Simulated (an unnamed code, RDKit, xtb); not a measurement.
# C3H6O2SeSi: which of the isomers drawn lies lowest?

A sample of isomers of C3H6O2SeSi is drawn. Aim: find which of them has the lowest free energy at 298.15 K, then its properties. The sample is small against all isomers, and the most stable one of this formula need not be in it.

Plan: many cheap relaxations first (GFN2-xTB), then density-functional screening, relaxation at B3LYP-D3(BJ)/def2-SVP, vibrations (at GFN2-xTB) and a final energy. The numbers are computed, not measured.

## 1. Candidates

Isomers were taken from a list of plausible structures; this is a sample, not all of them. That gives 8 candidates.

```tsv
label	SMILES	spin
c025	O=CO/C=C/[SiH2][SeH]	singlet
c080	O=C1COC[Se][SiH2]1	singlet
c190	O=CO/C=C\[SiH2][SeH]	singlet
c249	C=C([SiH2][SeH])C(=O)O	singlet
c648	C[Si@@H]1OC(=O)C[Se]1	singlet
c692	CO[Si@@H]1OC=C[Se]1	singlet
c805	O=C[C@@H]1O[SiH2]C[Se]1	singlet
c863	O=C1CO[C@@H]1[Se][SiH3]	singlet
```

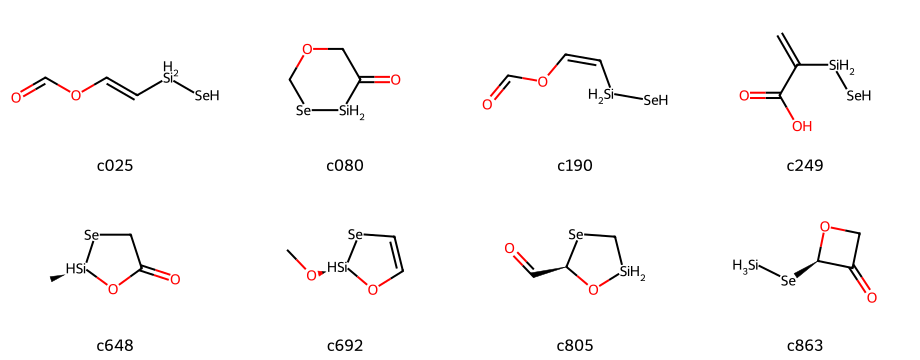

Structural formulas of the candidates.

Candidates are built by distance geometry, with a force field where one applies, in up to four conformers (letters a to d).

## 2. Search with GFN2-xTB

All 21 starts are relaxed the same way. One of them, c648b (taken from a list of plausible isomers, embedded by distance geometry and UFF), in full:

start.xyz

```xyz
13
c648b
C     -0.647447     2.664238    -0.206367
C     -0.332657    -1.329044    -0.243247
C     -0.529836    -1.474187    -1.691463
O     -0.756137    -0.233543     0.362476
O      0.236200    -2.272436     0.364005
Se    -0.986919     0.193960    -2.594822
Si    -1.473593     1.033937    -0.577600
H     -1.093226     3.459438    -0.911113
H     -0.854343     3.011331     0.774958
H      0.417456     2.582895    -0.437311
H     -2.933088     1.078049    -0.311604
H     -1.383708    -2.198334    -1.871979
H      0.341494    -1.876875    -2.191637
```

Command:

```bash
$ xtb start.xyz --gfn 2 --opt
```

What it wrote, cut to the lines that bear on the results:

```text
* xtb version 6.7.1
[...]
          :  # basis functions                  46          :
[...]
          :  # electrons                        40          :
[...]
          :  Hamiltonian                  GFN2-xTB          :
[...]
          :  net charge                          0          :
          :  unpaired electrons                  0          :
[...]
   *** convergence criteria satisfied after 15 iterations ***
[...]
   *** GEOMETRY OPTIMIZATION CONVERGED AFTER 15 ITERATIONS ***
[...]
   *** convergence criteria satisfied after 3 iterations ***
[...]
         ::                     SUMMARY                     ::
         :::::::::::::::::::::::::::::::::::::::::::::::::::::
         :: total energy             -22.596935883909 Eh    ::
         :: gradient norm              0.000782765867 Eh/a0 ::
         :: HOMO-LUMO gap              3.507622379646 eV    ::
         ::.................................................::
         :: SCC energy               -22.795474046827 Eh    ::
         :: -> isotropic ES            0.065755639357 Eh    ::
         :: -> anisotropic ES         -0.000672892500 Eh    ::
         :: -> anisotropic XC         -0.000881255146 Eh    ::
         :: -> dispersion             -0.010367030187 Eh    ::
         :: repulsion energy           0.198538162918 Eh    ::
         :: add. restraining           0.000000000000 Eh    ::
         :: total charge               0.000000000000 e     ::
         :::::::::::::::::::::::::::::::::::::::::::::::::::::
[...]
        20        2.0000           -0.3851605             -10.4808 (HOMO)
        21                         -0.2562578              -6.9731 (LUMO)
[...]
     #   Z          covCN         q      C6AA      α(0)
     1   6          3.651    -0.200    24.817     7.155
     2   6          2.824     0.363    20.858     7.483
     3   6          3.798    -0.071    21.858     6.657
     4   8          1.625    -0.344    19.804     6.007
     5   8          0.857    -0.366    21.011     6.146
     6  34          1.866    -0.263   244.695    27.258
     7  14          3.557     0.567    97.210    18.982
     8   1          0.925     0.045     2.377     2.411
     9   1          0.925     0.056     2.248     2.345
    10   1          0.925     0.074     2.038     2.233
    11   1          0.920    -0.031     3.652     2.989
    12   1          0.924     0.082     1.956     2.187
    13   1          0.924     0.086     1.915     2.164
[...]
     #   Z sym  total        # sym  WBO       # sym  WBO       # sym  WBO
 ---------------------------------------------------------------------------
     1   6      3.989 --     8      0.991     9      0.982    10      0.968
                             7      0.910
     2   6      3.918 --     5      1.785     4      1.140     3      0.963
     3   6      3.978 --     6      1.042     2      0.963    13      0.950
                            12      0.943
     4   8      2.369 --     2      1.140     7      0.973     5      0.136
     5   8      2.092 --     2      1.785     4      0.136
     6  34      2.222 --     3      1.042     7      0.973
     7  14      3.791 --     6      0.973     4      0.973     1      0.910
                            11      0.860
     8   1      0.997 --     1      0.991
     9   1      0.997 --     1      0.982
    10   1      0.994 --     1      0.968
[...]
molecular dipole:
                 x           y           z       tot (Debye)
 q only:       -0.612       1.211      -0.343
   full:       -0.453       1.064       0.028       2.940
molecular quadrupole (traceless):
[...]
          | TOTAL ENERGY              -22.596935883909 Eh   |
          | GRADIENT NORM               0.000782765867 Eh/α |
          | HOMO-LUMO GAP               3.507622379646 eV   |
           -------------------------------------------------
[...]
```

## 3. The minima found

21 of the 21 relaxations converged; 2 ended on a minimum already found. 19 distinct structures remain:

```tsv
label	start	SMILES after	spin	energy (kcal/mol)
c692a	drawn	CO[Si@@H]1OC=C[Se]1	singlet	0.0
c692b	drawn	CO[Si@@H]1OC=C[Se]1	singlet	1.7
c648b	drawn	C[Si@@H]1OC(=O)C[Se]1	singlet	11.9
c805a	drawn	O=C[C@@H]1O[SiH2]C[Se]1	singlet	45.1
c805b	drawn	O=C[C@@H]1O[SiH2]C[Se]1	singlet	50.0
c249b	drawn	C=C([SiH2][SeH])C(=O)O	singlet	59.5
c249a	drawn	C=C([SiH2][SeH])C(=O)O	singlet	59.7
c249c	drawn	C=C([SiH2][SeH])C(=O)O	singlet	60.3
c190a	drawn	O=CO/C=C\[SiH2][SeH]	singlet	64.4
c080a	drawn	O=C1COC[Se][SiH2]1	singlet	65.3
c190b	drawn	O=CO/C=C\[SiH2][SeH]	singlet	66.8
c190c	drawn	O=CO/C=C\[SiH2][SeH]	singlet	67.1
c025d	drawn	O=CO/C=C/[SiH2][SeH]	singlet	67.3
c025a	drawn	O=CO/C=C/[SiH2][SeH]	singlet	67.4
c025c	drawn	O=CO/C=C/[SiH2][SeH]	singlet	67.9
c025b	drawn	O=CO/C=C/[SiH2][SeH]	singlet	69.2
c863b	drawn	O=C1CO[C@@H]1[Se][SiH3]	singlet	71.0
c863c	drawn	O=C1CO[C@@H]1[Se][SiH3]	singlet	71.5
c863a	drawn	O=C1CO[C@@H]1[Se][SiH3]	singlet	71.6
```

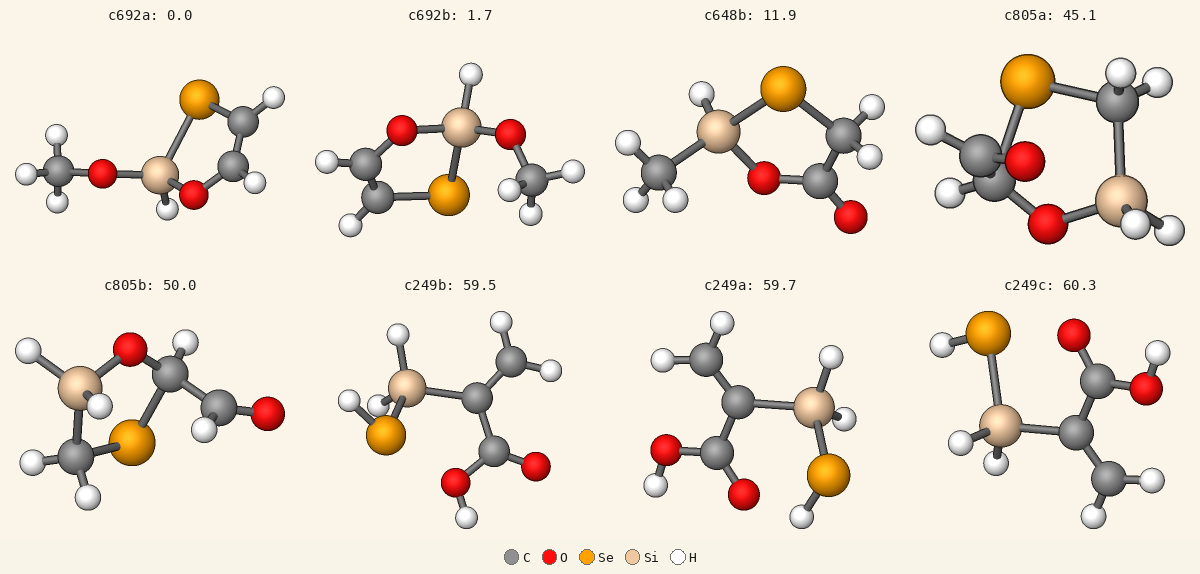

The 8 lowest minima that did not fall apart, with their GFN2-xTB energies in kcal/mol.

## 4. Second filter: single points

A choice of the minima (the low ones first, few conformers of a pattern, up to a cap) and the lowest that fell apart get a single point at r2SCAN-D4/def2-SVP on the tight-binding geometry, and one at HF/STO-3G for comparison. The lowest singlets are also tried as triplets at the same geometry (label ending in t). The first, c692a:

input.yaml

```yaml
crystal:
  periodic: [false, false, false]
  atoms:
    - {symbol: C, position_ang: [-1.074703, -0.676674, -1.587726]}
    - {symbol: C, position_ang: [1.814753, 2.043710, 1.432573]}
    - {symbol: C, position_ang: [1.163045, 3.165342, 1.150398]}
    - {symbol: O, position_ang: [-0.289946, -0.141588, -0.566385]}
    - {symbol: O, position_ang: [1.699074, 0.944361, 0.663513]}
    - {symbol: Se, position_ang: [0.045051, 3.161592, -0.378597]}
    - {symbol: Si, position_ang: [0.793140, 1.039729, -0.682267]}
    - {symbol: H, position_ang: [-1.772196, 0.072136, -1.969719]}
    - {symbol: H, position_ang: [-0.445747, -1.022955, -2.410111]}
    - {symbol: H, position_ang: [-1.632962, -1.516528, -1.175870]}
    - {symbol: H, position_ang: [1.662725, 0.918792, -1.847267]}
    - {symbol: H, position_ang: [2.466937, 1.916933, 2.283501]}
    - {symbol: H, position_ang: [1.213539, 4.057254, 1.747175]}
basis:
  gaussian:
    orbitals: def2-SVP
magnetization:
  spin_polarized: false
  initial_magnetization: 0
hamiltonian:
  xc: {name: r2SCAN}
  dispersion: d4
scf:
  lower_state_search: off
```

Command:

```bash
$ dft run input.yaml --threads 4 --pin off --max-ram 7830MiB --events-out events.jsonl --progress --plain --runs-dir runs
```

What it wrote, cut to the lines that bear on the results:

```text
Warning: RAYON_NUM_THREADS=4 ignored (pool sized by the plan → 4); use --threads N
Functional definition: r2SCAN
  name "r2SCAN"
[...]
1650 factors; their error is unknown
[...]
mean field -80511.04141484 eV, -2958.7261996516 hartree, gradient 5.7e-6 eV, S^2 0.000000; 0 other end points of the search recorded, 0 dependent functions left out
reference -80511.04142602 eV, -2958.7262000623 hartree; 44, 44 occupied and 106, 106 virtual orbitals, 1650 factors
Total energy: -80511.13656504 eV, -2958.7296963567 hartree
Checks for a lower state left out: stability, starts, cluster_reference, orbital_swaps, neighbouring_geometries, increment
```

Wall time 2.4 s (4 threads of Arm Neoverse V1, shared host); peak memory 0.22 GiB.

Relative energies in kcal/mol, each column from its lowest structure that stays in one piece:

```tsv
label	SMILES	spin	GFN2-xTB	HF/STO-3G	r2SCAN-D4/def2-SVP
c648b	C[Si@@H]1OC(=O)C[Se]1	singlet	11.9	0.0	0.0
c692b	CO[Si@@H]1OC=C[Se]1	singlet	1.7	18.6	12.3
c692a	CO[Si@@H]1OC=C[Se]1	singlet	0.0	19.8	16.3
c805a	O=C[C@@H]1O[SiH2]C[Se]1	singlet	45.1	61.7	49.3
c692bt	CO[Si@@H]1OC=C[Se]1	triplet	–	–	101.4
c648bt	C[Si@@H]1OC(=O)C[Se]1	triplet	–	–	105.1
```

## 5. Relaxing the best candidates

3 candidates are relaxed at B3LYP-D3(BJ)/def2-SVP (chosen among the lowest in one piece, one conformer a pattern). The first, c648b:

input.yaml

```yaml
basis:
  gaussian: {orbitals: def2-SVP}
crystal:
  periodic: [false, false, false]
  atoms:
    - {symbol: C, position_ang: [-0.614899, 2.642360, -0.245504]}
    - {symbol: C, position_ang: [-0.385336, -1.296168, -0.226272]}
    - {symbol: C, position_ang: [-0.512512, -1.468221, -1.729529]}
    - {symbol: O, position_ang: [-0.890225, -0.181362, 0.280309]}
    - {symbol: O, position_ang: [0.125887, -2.133529, 0.457177]}
    - {symbol: Se, position_ang: [-1.149095, 0.139906, -2.652644]}
    - {symbol: Si, position_ang: [-1.557849, 1.042966, -0.598127]}
    - {symbol: H, position_ang: [-1.049143, 3.464497, -0.803709]}
    - {symbol: H, position_ang: [-0.662420, 2.891378, 0.809609]}
    - {symbol: H, position_ang: [0.433178, 2.562733, -0.525843]}
    - {symbol: H, position_ang: [-2.972287, 1.021909, -0.242830]}
    - {symbol: H, position_ang: [-1.215863, -2.282710, -1.919262]}
    - {symbol: H, position_ang: [0.454760, -1.764331, -2.139080]}
hamiltonian: {xc: {name: B3LYP}, dispersion: d3bj}
scf: {lower_state_search: "off"}
relax: {f_tol: 0.006}
```

Command:

```bash
$ dft run input.yaml --threads 4 --pin off --max-ram 7830MiB --events-out events.jsonl --progress --plain --runs-dir runs
```

What it wrote:

```text
Warning: RAYON_NUM_THREADS=4 ignored (pool sized by the plan → 4); use --threads N
The last accepted step is kept in runs//last_step.txt (removed where the run ends without a failure and the disk answers)
Functional definition: B3LYP
  name "B3LYP"
  parameter a0 = 0.2
  parameter ax = 0.72
  parameter ac = 0.81
  exchange = (1 - a0 - ax)*slater_x + ax*b88_x + a0*exact_x
  correlation = (1 - ac)*vwn_rpa_c + ac*lyp_c
these checks for a lower state are left out or cut short: stability, starts, cluster_reference, orbital_swaps, neighbouring_geometries, increment
1601 factors; integrals over basis functions are off by at most 5.7e-4 eV
mean field evaluation 1: about -80506.4142 eV, gradient 7.4e1 eV
mean field evaluation 2: about -80491.7915 eV, gradient 1.1e2 eV
mean field evaluation 4: about -80517.6128 eV, gradient 7.6e0 eV
mean field evaluation 8: about -80517.7503 eV, gradient 2.2e-1 eV
mean field evaluation 16: about -80517.7504 eV, gradient 2.1e-5 eV
mean field -80517.75037414 eV, -2958.9727493582 hartree, gradient 1.5e-6 eV, S^2 0.000000; 0 other end points of the search recorded, 0 dependent functions left out
the calculation of the forces begins
reference -80517.75064224 eV, -2958.9727592107 hartree; 44, 44 occupied and 106, 106 virtual orbitals, 1601 factors
relax step   1: F+E_penalty+E_count = -80518.43568025 eV  Δ(F+E_penalty+E_count) = +0.000e0 eV  max|allowed force component| = 1.253e0 eV/Å  Δτ_max = 0.0000 Å  (17 SCF iters, accepted)
these checks for a lower state are left out or cut short: stability, starts, cluster_reference, orbital_swaps, neighbouring_geometries, increment
1601 factors; integrals over basis functions are off by at most 6.0e-4 eV
mean field -80517.86648304 eV, -2958.9770162817 hartree, gradient 2.7e-6 eV, S^2 0.000000; 0 other end points of the search recorded, 0 dependent functions left out
the calculation of the forces begins
reference -80517.86675084 eV, -2958.9770261229 hartree; 44, 44 occupied and 106, 106 virtual orbitals, 1601 factors
relax step   2: F+E_penalty+E_count = -80518.54804009 eV  Δ(F+E_penalty+E_count) = -1.124e-1 eV  max|allowed force component| = 8.528e-1 eV/Å  Δτ_max = 0.1117 Å  (20 SCF iters, accepted)
these checks for a lower state are left out or cut short: stability, starts, cluster_reference, orbital_swaps, neighbouring_geometries, increment
1601 factors; integrals over basis functions are off by at most 6.2e-4 eV
mean field evaluation 32: about -80517.8884 eV, gradient 7.9e-5 eV
mean field -80517.88840041 eV, -2958.9778217302 hartree, gradient 2.5e-6 eV, S^2 0.000000; 0 other end points of the search recorded, 0 dependent functions left out
the calculation of the forces begins
reference -80517.88866874 eV, -2958.9778315909 hartree; 44, 44 occupied and 106, 106 virtual orbitals, 1601 factors
relax step   3: F+E_penalty+E_count = -80518.56831190 eV  Δ(F+E_penalty+E_count) = -2.027e-2 eV  max|allowed force component| = 2.685e-1 eV/Å  Δτ_max = 0.0291 Å  (21 SCF iters, accepted)
[... from here on, the SCF cycles and remarks between the steps are left out ...]
relax step   4: F+E_penalty+E_count = -80518.57112572 eV  Δ(F+E_penalty+E_count) = -2.814e-3 eV  max|allowed force component| = 1.097e-1 eV/Å  Δτ_max = 0.0171 Å  (21 SCF iters, accepted)
relax step   5: F+E_penalty+E_count = -80518.57165263 eV  Δ(F+E_penalty+E_count) = -5.269e-4 eV  max|allowed force component| = 5.197e-2 eV/Å  Δτ_max = 0.0159 Å  (21 SCF iters, accepted)
relax step   6: F+E_penalty+E_count = -80518.57189062 eV  Δ(F+E_penalty+E_count) = -2.380e-4 eV  max|allowed force component| = 1.119e-2 eV/Å  Δτ_max = 0.0029 Å  (14 SCF iters, accepted)
relax step   7: F+E_penalty+E_count = -80518.57194847 eV  Δ(F+E_penalty+E_count) = -5.785e-5 eV  max|allowed force component| = 1.694e-2 eV/Å  Δτ_max = 0.0092 Å  (15 SCF iters, accepted)
relax step   8: F+E_penalty+E_count = -80518.57208309 eV  Δ(F+E_penalty+E_count) = -1.346e-4 eV  max|allowed force component| = 1.789e-2 eV/Å  Δτ_max = 0.0102 Å  (15 SCF iters, accepted)
relax step   9: F+E_penalty+E_count = -80518.57221641 eV  Δ(F+E_penalty+E_count) = -1.333e-4 eV  max|allowed force component| = 2.071e-2 eV/Å  Δτ_max = 0.0207 Å  (20 SCF iters, accepted)
relax step  10: F+E_penalty+E_count = -80518.57228548 eV  Δ(F+E_penalty+E_count) = -6.907e-5 eV  max|allowed force component| = 3.369e-2 eV/Å  Δτ_max = 0.0204 Å  (20 SCF iters, accepted)
relax step  11: F+E_penalty+E_count = -80518.57237707 eV  Δ(F+E_penalty+E_count) = -9.158e-5 eV  max|allowed force component| = 1.530e-2 eV/Å  Δτ_max = 0.0134 Å  (21 SCF iters, accepted)
relax step  12: F+E_penalty+E_count = -80518.57249811 eV  Δ(F+E_penalty+E_count) = -1.210e-4 eV  max|allowed force component| = 2.253e-2 eV/Å  Δτ_max = 0.0219 Å  (20 SCF iters, accepted)
relax step  13: F+E_penalty+E_count = -80518.57254463 eV  Δ(F+E_penalty+E_count) = -4.652e-5 eV  max|allowed force component| = 1.688e-2 eV/Å  Δτ_max = 0.0120 Å  (15 SCF iters, accepted)
relax step  14: F+E_penalty+E_count = -80518.57256901 eV  Δ(F+E_penalty+E_count) = -2.438e-5 eV  max|allowed force component| = 1.148e-2 eV/Å  Δτ_max = 0.0075 Å  (15 SCF iters, accepted)
relax step  15: F+E_penalty+E_count = -80518.57257829 eV  Δ(F+E_penalty+E_count) = -9.277e-6 eV  max|allowed force component| = 6.201e-3 eV/Å  Δτ_max = 0.0017 Å  (14 SCF iters, accepted)
these checks for a lower state are left out or cut short: stability, starts, cluster_reference, orbital_swaps, neighbouring_geometries, increment
1601 factors; integrals over basis functions are off by at most 6.2e-4 eV
mean field -80517.89152005 eV, -2958.9779363748 hartree, gradient 1.4e-6 eV, S^2 0.000000; 0 other end points of the search recorded, 0 dependent functions left out
the calculation of the forces begins
reference -80517.89178807 eV, -2958.9779462243 hartree; 44, 44 occupied and 106, 106 virtual orbitals, 1601 factors
relax step  16: F+E_penalty+E_count = -80518.57258045 eV  Δ(F+E_penalty+E_count) = -2.161e-6 eV  max|allowed force component| = 3.322e-3 eV/Å  Δτ_max = 0.0011 Å  (13 SCF iters, accepted)
Total energy: -80518.57284847 eV, -2959.0029747322 hartree
Atom 0 at    -0.651464     2.658767    -0.233804 Å, force     0.000696    -0.001350    -0.000109 eV/Å
Atom 1 at    -0.318503    -1.338914    -0.228331 Å, force     0.002700    -0.001079    -0.003322 eV/Å
Atom 2 at    -0.538142    -1.494181    -1.736069 Å, force     0.000341     0.000339     0.001153 eV/Å
Atom 3 at    -0.825838    -0.213219     0.322428 Å, force    -0.001050     0.000123     0.001592 eV/Å
Atom 4 at     0.236743    -2.175868     0.422793 Å, force    -0.001063     0.000307     0.000292 eV/Å
Atom 5 at    -1.060405     0.180931    -2.670468 Å, force     0.000286     0.000154     0.000233 eV/Å
Atom 6 at    -1.510838     1.047865    -0.594404 Å, force    -0.000767     0.000512     0.000464 eV/Å
Atom 7 at    -1.056791     3.457284    -0.876887 Å, force    -0.000145     0.000216    -0.000443 eV/Å
Atom 8 at    -0.807152     2.953351     0.816712 Å, force    -0.000250     0.000118     0.000026 eV/Å
Atom 9 at     0.428189     2.570413    -0.426230 Å, force     0.000190     0.000663    -0.000069 eV/Å
Atom 10 at    -2.957171     1.116821    -0.261999 Å, force    -0.000060     0.000093    -0.000268 eV/Å
Atom 11 at    -1.323739    -2.249257    -1.887343 Å, force    -0.000836    -0.000543     0.000373 eV/Å
Atom 12 at     0.389307    -1.874566    -2.182103 Å, force    -0.000041     0.000446     0.000077 eV/Å
Dipole moment:    -0.218647     0.509918    -0.302207 e Å
Checks for a lower state left out: stability, starts, cluster_reference, orbital_swaps, neighbouring_geometries, increment
```

It took 45 s on 4 threads of Arm Neoverse V1, shared host; peak memory 0.43 GiB.

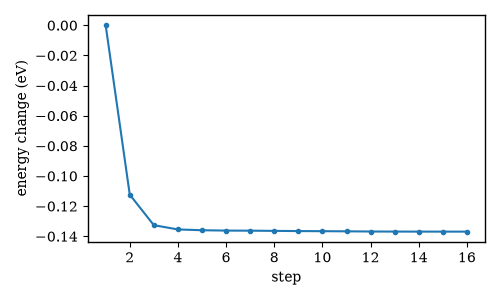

Energy along the run, all evaluated steps.

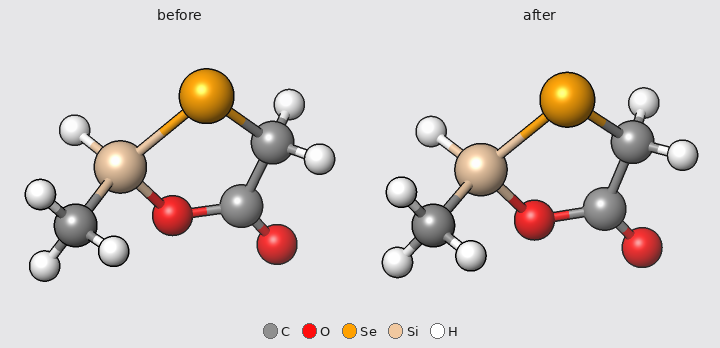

Before and after, at one scale.

After the run. Bond lengths: C2–C3 1.532 Å, C2–O4 1.352 Å, C2–O5 1.197 Å, C3–Se6 1.988 Å, C1–Si7 1.861 Å, O4–Si7 1.703 Å, Se6–Si7 2.294 Å, C1–H8 1.102 Å, C1–H9 1.102 Å, C1–H10 1.100 Å, Si7–H11 1.486 Å, C3–H12 1.100 Å, C3–H13 1.097 Å. Some angles: C2–C3–Se6 114.5°, C3–C2–O4 115.6°, C3–C2–O5 122.1°, O4–C2–O5 122.3°, C2–O4–Si7 123.2°, C3–Se6–Si7 86.8°, C1–Si7–O4 110.5°, C1–Si7–Se6 114.3°, O4–Si7–Se6 97.4°, C2–C3–H12 107.9°.

## 6. The relaxed candidates

```tsv
label	spin	r2SCAN-D4/def2-SVP (kcal/mol)	B3LYP-D3(BJ)/def2-SVP, relaxed (kcal/mol)	time
c648b	singlet	0.0	0.0	45 s
c692b	singlet	12.3	9.4	46 s
c805a	singlet	49.3	42.7	42 s
```

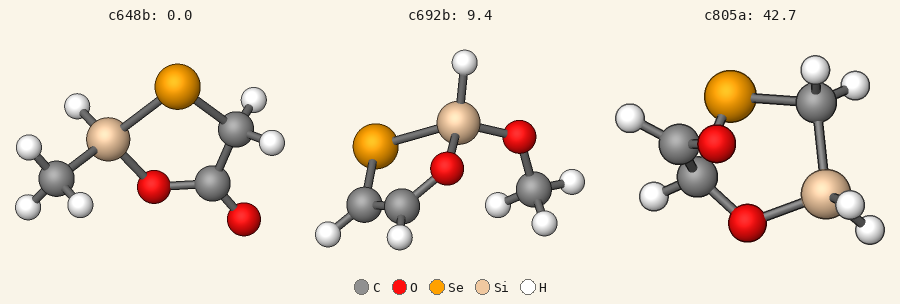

The relaxed structures, with energies at B3LYP-D3(BJ)/def2-SVP in kcal/mol.

[end of part 1 of 2]
